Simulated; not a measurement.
# States layer by layer in Ba/Ir(100)

The density of states of Ba/Ir(100), projected onto the atoms of each layer (PBE, 6 × 6 k-points in the plane). Symbols along the top name the layers, the dashed line is the Fermi level. The brightest or darkest 1 % of values share one colour.

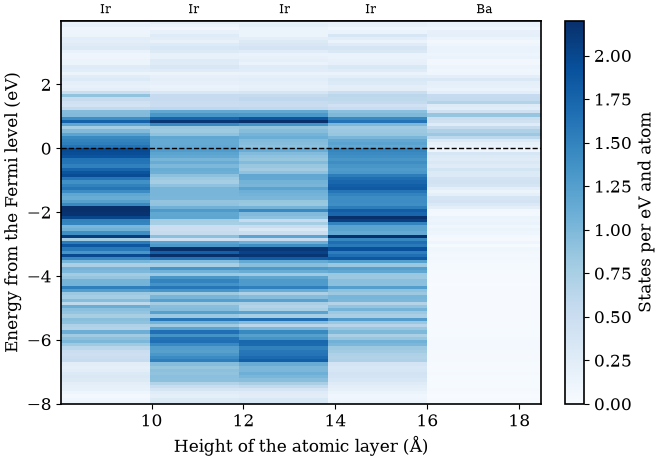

Within 1 eV of the Fermi level the Ir layer at 9.0 Å has the most states, 1.56 per eV and atom, and the Ba layer at 17.2 Å (one atom a cell, where full layers have four) the fewest, 0.38. There is one Ba atom to 29.5 Å² of surface. Ba sits on the upper face alone, in hollows; whether it would rather sit elsewhere isn't told here. The lower face is bare. Spin–orbit coupling is left out.

Unless a measurement is named, the values are calculated.

The run (relaxation of atoms and DOS, PBE, BaIr16, 17 atoms, k-mesh 6×6×1, cutoff 420 eV) took 7.6 min on 4 threads of Arm Neoverse V1, shared host.
